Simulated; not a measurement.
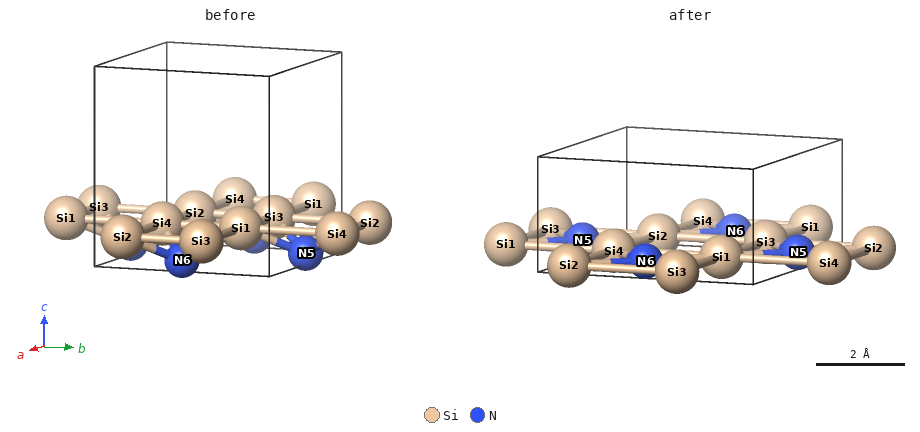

The structure of solid Si$_{2}$N (a generated structure, set up in P4mm) (coarse preliminary run) before (left) and after (right) a relaxation, at one scale.

The picture is a ball-and-stick view of the cell of the calculation, seen slightly off an axis.

Computed with DFT PBE, scalar-relativistic, plane waves, PAW. Set-up: plane-wave cutoff 420 eV; k-point mesh 4 × 4 × 4; occupations gaussian; smearing width 0.1 eV; no spin polarisation; cell and atoms relaxed; force threshold 0.04 eV/Å; at most 70 steps.

Describe what moved and what it gained.

The largest moves relative to the cell, 0.25 Å, are those of N5 and N6. N5 goes along +c. By element the largest moves are N 0.25 Å, Si 0.22 Å. Cell: a = b 4.325 → 5.325 Å (+23.1 %), c 4.620 → 2.661 Å (−42.4 %). Volume −12.7 %. Among the contacts that change: Si1–Si1 4.620 → 2.661 Å, Si1–Si2 2.755 → 3.765 Å, Si1–Si3 1.948 → 2.662 Å, Si1–Si2 (another image) 3.074 → 3.765 Å. Bond angles that change, for instance: N5–Si1–N6 133.4° → 180.0°, Si1–N6–Si2 134.7° → 180.0°, Si1–N6–Si4 71.6° → 90.0°. The space group (tolerance 0.01 Å) goes from P4mm (No. 99) to P4/mmm (No. 123). The energy falls by 1878 meV per atom in 18 accepted moves (22 points after the start). Largest force component: 9.2 eV/Å at the start, 0.00016 eV/Å at the end. Pressure: 73.22 GPa at the start and −0.01 GPa at the end. The line search rejected the trial step at point 16 of the run, counted from 0. The SCF was repeated 3 times at an unchanged geometry on a basis and grid sized afresh for the cell, which shifted the energy by 38.5 meV per atom at most.

Run time: the PBE cell relaxation behind this (6 atoms in its input) took 58 s on one thread of Intel Xeon Platinum 8488C (Sapphire Rapids), with a peak memory of 0.37 GiB. Command: `dft run input.yaml --threads 1 --pin off --max-ram 2048MiB --backend cpu --events-out ev --progress --plain --runs-dir out`. The host was shared with other jobs. The program was a development build.
